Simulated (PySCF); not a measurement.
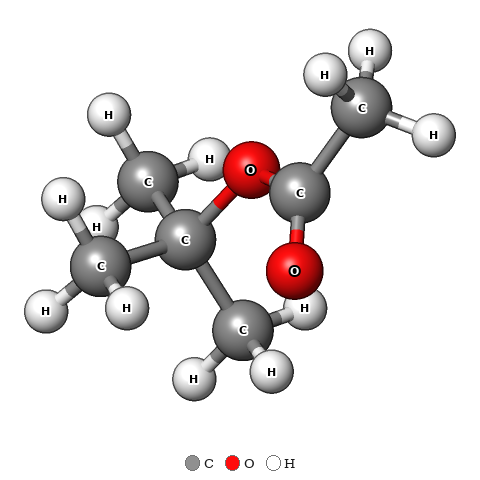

Geometry used (C₆H₁₂O₂ (tert-butyl acetate), SMILES CC(=O)OC(C)(C)C).

Vertical TDDFT excitations, CAM-B3LYP/def2-SVPD (IEF-PCM chloroform), PySCF, at a PBE0-D3(BJ)/def2-SVP geometry (no frequency check).

> Where does it absorb, and how strongly?

The lowest singlet lies at 5.92 eV (209 nm, f = 0.001); the brightest of the first 6 is S3 at 8.05 eV (154 nm), f = 0.163, mainly HOMO−1 → LUMO+1 (86 %). No singlet lies below 3.1 eV (beyond 400 nm), so at this level no vertical transition falls in the visible.


```csv
state,E (eV),λ (nm),f,main character
S1,5.92,209,0.001,HOMO → LUMO+1 (89 %)
S2,7.74,160,0.047,HOMO → LUMO (79 %)
S3,8.05,154,0.163,HOMO−1 → LUMO+1 (86 %)
S4,8.44,147,0.000,HOMO−2 → LUMO+1 (59 %)
S5,8.56,145,0.015,HOMO−1 → LUMO (87 %)
S6,8.85,140,0.028,HOMO → LUMO+2 (58 %)
```

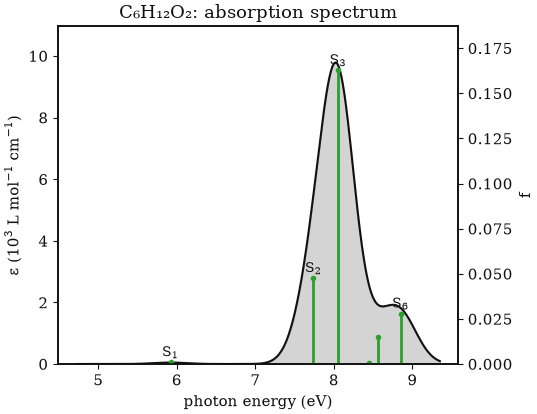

The lowest 6 singlet states are shown; each is broadened by a Gaussian of 1/e half-width 0.30 eV. Sticks give oscillator strengths (right axis).

Caveats: one conformer of a flexible molecule; core orbitals are frozen in the response.

The TDDFT CAM-B3LYP/def2-SVPD run behind this (20 atoms in its input) took 53 s (wall time) on one thread of Arm Neoverse V2, with a peak memory of 1.4 GiB. The host was shared, so the time is rough.
